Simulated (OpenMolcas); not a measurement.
# Excited-state calculation, with input and output: SiNH4O (part 2 of 4)

SiNH4O, multiplicity 2, SMILES N[SiH]O; CASPT2/cc-pVDZ-DK, DKH2 (OpenMolcas 26.06). The geometry comes from this level: PBE0-D4/def2-TZVP.

Geometry of the input (Å):
```
N  -0.6949  0.5483  -0.5752
Si 0.2931  0.1590  0.7813
O  1.6229  -0.6724  0.2703
H  -0.3559  1.1681  -1.2948
H  -1.6858  0.6732  -0.4329
H  -0.5991  -0.6619  1.6647
H  1.4809  -1.2824  -0.4590
```

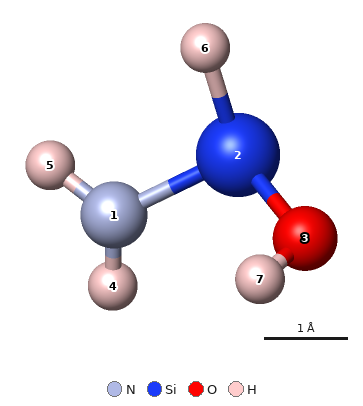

Figure 1. The structure (ball-and-stick view, seen at a tilt; atoms are numbered from 1 in the order of the input).

Log, continued
```
      INDEX  ENERGY  OCCUPATION COEFFICIENTS ...
          1  -68.9638    2.0000
                15 SI2    1s     ( 1.0000)
          2  -20.5565    2.0000
                33 O3     1s     ( 1.0006)
          3  -15.6232    2.0000
                 1 N1     1s     ( 1.0010)
          4   -6.1687    2.0000
                16 SI2    2s     ( 1.0024)
          5   -4.2477    2.0000
                19 SI2    2px    (-0.8578)  22 SI2    2py    ( 0.1723)  25 SI2    2pz    (-0.4847)
          6   -4.2466    2.0000
                19 SI2    2px    (-0.4531)  22 SI2    2py    ( 0.1921)  25 SI2    2pz    ( 0.8704)
          7   -4.2461    2.0000
                19 SI2    2px    (-0.2429)  22 SI2    2py    (-0.9660)
          8   -1.3266    2.0000
                17 SI2    3s     ( 0.1568)  20 SI2    3px    ( 0.1111)  34 O3     2s     ( 0.8617)  62 H7     1s     ( 0.3133)
                63 H7     *s     (-0.1483)
          9   -1.1909    2.0000
                 2 N1     2s     ( 0.8325)   3 N1     *s     (-0.1406)  17 SI2    3s     ( 0.1360)  47 H4     1s     ( 0.3324)
                48 H4     *s     (-0.1548)  52 H5     1s     ( 0.3328)  53 H5     *s     (-0.1550)
         10   -0.7181    2.0000
                 4 N1     2px    (-0.4654)   6 N1     2py    ( 0.1257)  17 SI2    3s     (-0.4238)  18 SI2    *s     ( 0.1819)
                20 SI2    3px    (-0.1345)  26 SI2    3pz    ( 0.2177)  27 SI2    *pz    (-0.1049)  36 O3     2px    ( 0.2263)
                38 O3     2py    (-0.3547)  40 O3     2pz    (-0.2715)  52 H5     1s     ( 0.4198)  53 H5     *s     (-0.1530)
                62 H7     1s     ( 0.3901)  63 H7     *s     (-0.1418)
         11   -0.7123    2.0000
                 4 N1     2px    (-0.3469)   6 N1     2py    (-0.3084)   8 N1     2pz    ( 0.4629)  17 SI2    3s     ( 0.2204)
                38 O3     2py    ( 0.1213)  40 O3     2pz    ( 0.1451)  47 H4     1s     (-0.6036)  48 H4     *s     ( 0.2124)
                52 H5     1s     ( 0.3722)  53 H5     *s     (-0.1369)  62 H7     1s     (-0.1717)
         12   -0.6658    2.0000
                 4 N1     2px    (-0.3282)   6 N1     2py    ( 0.2551)   8 N1     2pz    (-0.2766)  20 SI2    3px    ( 0.3133)
                21 SI2    *px    (-0.1364)  26 SI2    3pz    ( 0.1970)  34 O3     2s     ( 0.1597)  38 O3     2py    ( 0.3084)
                40 O3     2pz    ( 0.4297)  47 H4     1s     ( 0.1902)  52 H5     1s     ( 0.2613)  62 H7     1s     (-0.4499)
                63 H7     *s     ( 0.1571)
         13   -0.5340    2.0000
                 4 N1     2px    ( 0.1528)   8 N1     2pz    ( 0.1478)  17 SI2    3s     (-0.1107)  20 SI2    3px    (-0.1999)
                21 SI2    *px    ( 0.1436)  23 SI2    3py    ( 0.2377)  34 O3     2s     ( 0.1987)  36 O3     2px    ( 0.7907)
                38 O3     2py    ( 0.1678)  52 H5     1s     (-0.1115)  62 H7     1s     (-0.1617)
         14   -0.5042    2.0000
                 4 N1     2px    (-0.1300)  20 SI2    3px    ( 0.1278)  38 O3     2py    ( 0.6169)  40 O3     2pz    (-0.6025)
                52 H5     1s     ( 0.1098)
         15   -0.3975    1.6426
                 2 N1     2s     ( 0.1089)   6 N1     2py    (-0.6002)   8 N1     2pz    (-0.4338)  17 SI2    3s     (-0.1836)
                23 SI2    3py    (-0.3619)  57 H6     1s     ( 0.1775)
         16   -0.5155    1.9680
                 2 N1     2s     (-0.1311)   6 N1     2py    ( 0.1274)  17 SI2    3s     ( 0.4898)  20 SI2    3px    (-0.2425)
                23 SI2    3py    (-0.1121)  26 SI2    3pz    ( 0.4113)  27 SI2    *pz    (-0.1602)  57 H6     1s     ( 0.6699)
                58 H6     *s     (-0.1303)
         17   -0.0993    1.0048
                 4 N1     2px    (-0.1098)   6 N1     2py    (-0.3286)   8 N1     2pz    (-0.2986)  17 SI2    3s     ( 0.3455)
                18 SI2    *s     ( 0.3791)  20 SI2    3px    ( 0.2572)  21 SI2    *px    (-0.1052)  23 SI2    3py    ( 0.5819)
                26 SI2    3pz    ( 0.2791)  35 O3     *s     (-0.1049)  38 O3     2py    (-0.1537)  57 H6     1s     (-0.2890)
                58 H6     *s     (-0.1107)  62 H7     1s     ( 0.1250)
         18    0.8304    0.0135
                 3 N1     *s     (-0.2500)   4 N1     2px    ( 0.1758)   6 N1     2py    ( 0.7717)   7 N1     *py    (-0.9183)
                 8 N1     2pz    ( 0.7262)   9 N1     *pz    (-0.6673)  16 SI2    2s     (-0.1708)  17 SI2    3s     (-0.8072)
                18 SI2    *s     ( 0.6944)  20 SI2    3px    ( 0.6388)  21 SI2    *px    (-0.5413)  23 SI2    3py    ( 0.4236)
                26 SI2    3pz    (-0.2047)  27 SI2    *pz    ( 0.1041)  28 SI2    *d2-   ( 0.1062)  29 SI2    *d1-   ( 0.3833)
                30 SI2    *d0    ( 0.1017)  40 O3     2pz    ( 0.1172)  52 H5     1s     ( 0.1116)  57 H6     1s     ( 1.2055)
                58 H6     *s     (-0.8784)  63 H7     *s     ( 0.1187)
         19    0.1694    0.3490
                 2 N1     2s     (-0.1140)   3 N1     *s     (-0.5010)   6 N1     2py    (-0.1241)   8 N1     2pz    (-0.1679)
                 9 N1     *pz    (-0.1016)  17 SI2    3s     (-0.1878)  18 SI2    *s     ( 0.2719)  20 SI2    3px    (-0.4861)
                21 SI2    *px    (-0.5650)  23 SI2    3py    ( 0.2228)  24 SI2    *py    ( 0.3238)  26 SI2    3pz    (-0.2562)
                27 SI2    *pz    (-0.1319)  28 SI2    *d2-   (-0.1090)  30 SI2    *d0    (-0.1318)  31 SI2    *d1+   (-0.1579)
                34 O3     2s     ( 0.1472)  35 O3     *s     ( 0.3124)  40 O3     2pz    ( 0.1204)  62 H7     1s     (-0.1278)

         20    0.5886    0.0222
                 3 N1     *s     ( 0.2132)   6 N1     2py    (-0.5521)   7 N1     *py    ( 0.4948)   8 N1     2pz    (-0.3505)
                 9 N1     *pz    ( 0.3380)  17 SI2    3s     (-0.4561)  18 SI2    *s     (-0.1488)  20 SI2    3px    ( 0.4934)
                23 SI2    3py    ( 0.6954)  24 SI2    *py    (-0.2002)  26 SI2    3pz    (-0.7117)  27 SI2    *pz    ( 0.3522)
                28 SI2    *d2-   (-0.1653)  29 SI2    *d1-   (-0.1237)  36 O3     2px    (-0.1199)  47 H4     1s     (-0.2149)
                57 H6     1s     ( 1.5401)  58 H6     *s     (-0.6257)
--

      Von Neumann Entropy (Root   1) =  0.65701

      Mulliken population analysis for root number:  1
      -----------------------------------------------

++    Molecular charges:
      ------------------

      Mulliken charges per centre and basis function type
      ---------------------------------------------------

                N1      SI2     O3      H4      H5      H6      H7
      1s       2.0020  2.0000  2.0013  1.1445  1.1389  1.3395  1.0559
      2s       1.6829  2.0049  1.7965  0.0000  0.0000  0.0000  0.0000
      2px      1.3198  2.0004  1.6387  0.0000  0.0000  0.0000  0.0000
      2pz      1.3664  2.0002  1.5541  0.0000  0.0000  0.0000  0.0000
      2py      1.4695  1.9998  1.5642  0.0000  0.0000  0.0000  0.0000
      3s       0.0000  1.3519  0.0000  0.0000  0.0000  0.0000  0.0000
      3px      0.0000  0.7165  0.0000  0.0000  0.0000  0.0000  0.0000
      3pz      0.0000  0.7948  0.0000  0.0000  0.0000  0.0000  0.0000
      3py      0.0000  0.8643  0.0000  0.0000  0.0000  0.0000  0.0000
      *s      -0.2486 -0.2242 -0.0792 -0.3491 -0.3526 -0.2214 -0.3068
      *px     -0.1568 -0.2046  0.0520  0.0144  0.0366  0.0034  0.0191
      *pz     -0.0500 -0.2217 -0.0368  0.0250  0.0121  0.0043  0.0344
      *py      0.0967 -0.1252 -0.0176  0.0221  0.0126  0.0033  0.0298
      *d2+     0.0037  0.0529  0.0019  0.0000  0.0000  0.0000  0.0000
      *d1+     0.0031  0.1232  0.0018  0.0000  0.0000  0.0000  0.0000
      *d0      0.0020  0.0628  0.0014  0.0000  0.0000  0.0000  0.0000
      *d1-     0.0039  0.0658  0.0022  0.0000  0.0000  0.0000  0.0000
      *d2-     0.0018  0.0931  0.0023  0.0000  0.0000  0.0000  0.0000
      Total    7.4964 13.3548  8.4829  0.8569  0.8476  1.1291  0.8324

      N-E     -0.4964  0.6452 -0.4829  0.1431  0.1524 -0.1291  0.1676

      Total electronic charge=   33.000000

      Total            charge=   -0.000000
--

      Expectation values of various properties for root number:  1
      -----------------------------------------------------------

++    Molecular properties:
      ---------------------

      Charge (e):
                      =   -0.0000
      Dipole Moment (debye):
      Origin of the operator (angstrom)=    0.3751    0.0204    0.2839
                   X= -1.8015E+00               Y=  6.3479E-01               Z= -1.4792E+00           Total=  2.4159E+00
      Quadrupole Moment (debye*angstrom):
      Origin of the operator (angstrom)=    0.3751    0.0204    0.2839
                  XX= -2.6010E+01              XY= -1.8182E+00              XZ= -6.2738E-01              YY= -2.4171E+01
                  YZ= -3.7998E-01              ZZ= -2.4308E+01
      In traceless form (debye*angstrom)
                  XX= -1.7705E+00              XY= -2.7272E+00              XZ= -9.4106E-01              YY=  9.8854E-01
                  YZ= -5.6998E-01              ZZ=  7.8193E-01
--

      Mulliken spin population analysis for root number:  1
      ---------------------------------------------------

++    Molecular charges:
      ------------------

      Mulliken spin population per centre and basis function type
      ---------------------------------------------------

                N1      SI2     O3      H4      H5      H6      H7
      1s      -0.0000  0.0000 -0.0000 -0.0012  0.0022  0.0721  0.0162
      2s      -0.0000  0.0000  0.0047  0.0000  0.0000  0.0000  0.0000
      2px      0.0048  0.0000  0.0002  0.0000  0.0000  0.0000  0.0000
      2pz      0.0478 -0.0000 -0.0003  0.0000  0.0000  0.0000  0.0000
      2py      0.0563  0.0000  0.0137  0.0000  0.0000  0.0000  0.0000
      3s       0.0000  0.1381  0.0000  0.0000  0.0000  0.0000  0.0000
      3px      0.0000  0.1081  0.0000  0.0000  0.0000  0.0000  0.0000
      3pz      0.0000  0.0977  0.0000  0.0000  0.0000  0.0000  0.0000
      3py      0.0000  0.2993  0.0000  0.0000  0.0000  0.0000  0.0000
      *s      -0.0008  0.1429 -0.0015  0.0031  0.0007 -0.0065  0.0060
      *px     -0.0004 -0.0164  0.0000 -0.0000  0.0001  0.0000  0.0001
      *pz      0.0004  0.0108  0.0003  0.0005  0.0008  0.0006 -0.0001
      *py     -0.0095 -0.0107 -0.0004  0.0004  0.0005  0.0004  0.0000
      *d2+     0.0003  0.0042  0.0002  0.0000  0.0000  0.0000  0.0000
      *d1+     0.0001  0.0044  0.0000  0.0000  0.0000  0.0000  0.0000
      *d0     -0.0000  0.0020  0.0000  0.0000  0.0000  0.0000  0.0000
      *d1-     0.0001  0.0065  0.0003  0.0000  0.0000  0.0000  0.0000
      *d2-    -0.0000  0.0014 -0.0000  0.0000  0.0000  0.0000  0.0000
      Total    0.0988  0.7883  0.0173  0.0026  0.0041  0.0666  0.0223

      Total electronic spin=    1.000000
--

      Von Neumann Entropy (Root   2) =  1.41204

      Mulliken population analysis for root number:  2
      -----------------------------------------------

++    Molecular charges:
      ------------------

      Mulliken charges per centre and basis function type
      ---------------------------------------------------

                N1      SI2     O3      H4      H5      H6      H7
      1s       2.0020  2.0000  2.0013  1.1489  1.1353  1.3023  1.0603
      2s       1.6810  2.0049  1.7982  0.0000  0.0000  0.0000  0.0000
      2px      1.3203  2.0004  1.6368  0.0000  0.0000  0.0000  0.0000
      2pz      1.2711  2.0002  1.5558  0.0000  0.0000  0.0000  0.0000
      2py      1.2517  1.9998  1.5662  0.0000  0.0000  0.0000  0.0000
      3s       0.0000  1.3892  0.0000  0.0000  0.0000  0.0000  0.0000
      3px      0.0000  0.7879  0.0000  0.0000  0.0000  0.0000  0.0000
      3pz      0.0000  0.8019  0.0000  0.0000  0.0000  0.0000  0.0000
      3py      0.0000  0.9961  0.0000  0.0000  0.0000  0.0000  0.0000
      *s      -0.2684 -0.1934 -0.0837 -0.3445 -0.3419 -0.2203 -0.3136
      *px     -0.1571 -0.0606  0.0519  0.0143  0.0363  0.0047  0.0192
      *pz     -0.1072 -0.2153 -0.0393  0.0235  0.0105  0.0044  0.0345
      *py     -0.0123 -0.0427 -0.0176  0.0192  0.0098  0.0044  0.0299
      *d2+     0.0038  0.0542  0.0019  0.0000  0.0000  0.0000  0.0000
      *d1+     0.0031  0.1492  0.0018  0.0000  0.0000  0.0000  0.0000
      *d0      0.0025  0.0717  0.0015  0.0000  0.0000  0.0000  0.0000
      *d1-     0.0042  0.0578  0.0023  0.0000  0.0000  0.0000  0.0000
      *d2-     0.0020  0.0856  0.0023  0.0000  0.0000  0.0000  0.0000
      Total    6.9965 13.8868  8.4794  0.8614  0.8500  1.0955  0.8304

      N-E      0.0035  0.1132 -0.4794  0.1386  0.1500 -0.0955  0.1696

      Total electronic charge=   33.000000

      Total            charge=   -0.000000
--

      Expectation values of various properties for root number:  2
      -----------------------------------------------------------

++    Molecular properties:
      ---------------------

      Charge (e):
                      =   -0.0000
      Dipole Moment (debye):
      Origin of the operator (angstrom)=    0.3751    0.0204    0.2839
                   X= -3.4519E+00               Y=  2.2295E-01               Z= -5.3755E+00           Total=  6.3923E+00
      Quadrupole Moment (debye*angstrom):
      Origin of the operator (angstrom)=    0.3751    0.0204    0.2839
                  XX= -2.5934E+01              XY= -1.4400E+00              XZ=  1.8994E+00              YY= -2.6018E+01
                  YZ= -1.7638E+00              ZZ= -2.4945E+01
      In traceless form (debye*angstrom)
                  XX= -4.5279E-01              XY= -2.1601E+00              XZ=  2.8491E+00              YY= -5.7842E-01
                  YZ= -2.6456E+00              ZZ=  1.0312E+00
--

      Mulliken spin population analysis for root number:  2
      ---------------------------------------------------

++    Molecular charges:
      ------------------

      Mulliken spin population per centre and basis function type
      ---------------------------------------------------

                N1      SI2     O3      H4      H5      H6      H7
      1s      -0.0000  0.0000 -0.0000  0.0050 -0.0027 -0.0292  0.0033
      2s       0.0057  0.0000  0.0013  0.0000  0.0000  0.0000  0.0000
      2px      0.0041 -0.0000  0.0043  0.0000  0.0000  0.0000  0.0000
      2pz      0.1585  0.0000  0.0020  0.0000  0.0000  0.0000  0.0000
      2py      0.2798 -0.0000  0.0015  0.0000  0.0000  0.0000  0.0000
      3s       0.0000  0.0175  0.0000  0.0000  0.0000  0.0000  0.0000
      3px      0.0000  0.0836  0.0000  0.0000  0.0000  0.0000  0.0000
      3pz      0.0000  0.0134  0.0000  0.0000  0.0000  0.0000  0.0000
      3py      0.0000  0.1639  0.0000  0.0000  0.0000  0.0000  0.0000
      *s      -0.0158  0.0083 -0.0058  0.0035  0.0098  0.0097 -0.0045
      *px     -0.0001  0.1349  0.0002 -0.0000 -0.0000  0.0015  0.0001
      *pz     -0.0101  0.0034 -0.0026  0.0017  0.0010  0.0001  0.0002
      *py      0.0015  0.0718  0.0003  0.0016  0.0019  0.0010  0.0000
      *d2+     0.0001  0.0012 -0.0000  0.0000  0.0000  0.0000  0.0000
      *d1+     0.0001  0.0260  0.0000  0.0000  0.0000  0.0000  0.0000
      *d0      0.0006  0.0204  0.0001  0.0000  0.0000  0.0000  0.0000
      *d1-     0.0004  0.0102  0.0000  0.0000  0.0000  0.0000  0.0000
      *d2-     0.0002  0.0154  0.0000  0.0000  0.0000  0.0000  0.0000
      Total    0.4250  0.5699  0.0012  0.0118  0.0099 -0.0169 -0.0009

      Total electronic spin=    1.000000
--

      Von Neumann Entropy (Root   3) =  1.47793

      Mulliken population analysis for root number:  3
      -----------------------------------------------

++    Molecular charges:
      ------------------

      Mulliken charges per centre and basis function type
      ---------------------------------------------------

                N1      SI2     O3      H4      H5      H6      H7
      1s       2.0020  2.0000  2.0013  1.1517  1.1342  1.2692  1.0607
      2s       1.6808  2.0049  1.7983  0.0000  0.0000  0.0000  0.0000
      2px      1.3207  2.0004  1.6373  0.0000  0.0000  0.0000  0.0000
      2pz      1.3062  2.0002  1.5561  0.0000  0.0000  0.0000  0.0000
      2py      1.3178  1.9998  1.5612  0.0000  0.0000  0.0000  0.0000
      3s       0.0000  1.3650  0.0000  0.0000  0.0000  0.0000  0.0000
      3px      0.0000  0.7869  0.0000  0.0000  0.0000  0.0000  0.0000
      3pz      0.0000  0.8068  0.0000  0.0000  0.0000  0.0000  0.0000
      3py      0.0000  0.8238  0.0000  0.0000  0.0000  0.0000  0.0000
      *s      -0.2731 -0.2127 -0.0850 -0.3446 -0.3393 -0.2280 -0.3133
      *px     -0.1564 -0.0222  0.0519  0.0143  0.0363  0.0052  0.0193
      *pz     -0.0790 -0.2122 -0.0403  0.0244  0.0111  0.0041  0.0345
      *py      0.0416 -0.0353 -0.0177  0.0203  0.0110  0.0045  0.0298
      *d2+     0.0037  0.0524  0.0019  0.0000  0.0000  0.0000  0.0000
      *d1+     0.0031  0.1496  0.0018  0.0000  0.0000  0.0000  0.0000
      *d0      0.0023  0.0727  0.0015  0.0000  0.0000  0.0000  0.0000
      *d1-     0.0040  0.0781  0.0023  0.0000  0.0000  0.0000  0.0000
      *d2-     0.0019  0.0878  0.0023  0.0000  0.0000  0.0000  0.0000
      Total    7.1756 13.7459  8.4729  0.8661  0.8533  1.0551  0.8311

      N-E     -0.1756  0.2541 -0.4729  0.1339  0.1467 -0.0551  0.1689

      Total electronic charge=   33.000000

      Total            charge=   -0.000000
--

      Expectation values of various properties for root number:  3
      -----------------------------------------------------------

++    Molecular properties:
      ---------------------

      Charge (e):
                      =   -0.0000
      Dipole Moment (debye):
      Origin of the operator (angstrom)=    0.3751    0.0204    0.2839
                   X= -2.7694E+00               Y=  4.9211E-01               Z= -3.9523E+00           Total=  4.8510E+00
      Quadrupole Moment (debye*angstrom):
      Origin of the operator (angstrom)=    0.3751    0.0204    0.2839
                  XX= -2.6842E+01              XY= -7.8954E-01              XZ=  5.2536E-01              YY= -2.5202E+01
                  YZ= -1.1799E+00              ZZ= -2.5509E+01
      In traceless form (debye*angstrom)
                  XX= -1.4863E+00              XY= -1.1843E+00              XZ=  7.8805E-01              YY=  9.7309E-01
                  YZ= -1.7699E+00              ZZ=  5.1321E-01
--

      Mulliken spin population analysis for root number:  3
      ---------------------------------------------------

++    Molecular charges:
      ------------------

      Mulliken spin population per centre and basis function type
      ---------------------------------------------------
```

The OpenMolcas run behind this (7 atoms in its input) took 6.3 s (wall time) on one thread of Arm Neoverse V2. Command: `pymolcas step6.inp > step6.log`. The host was shared, so the time is rough.
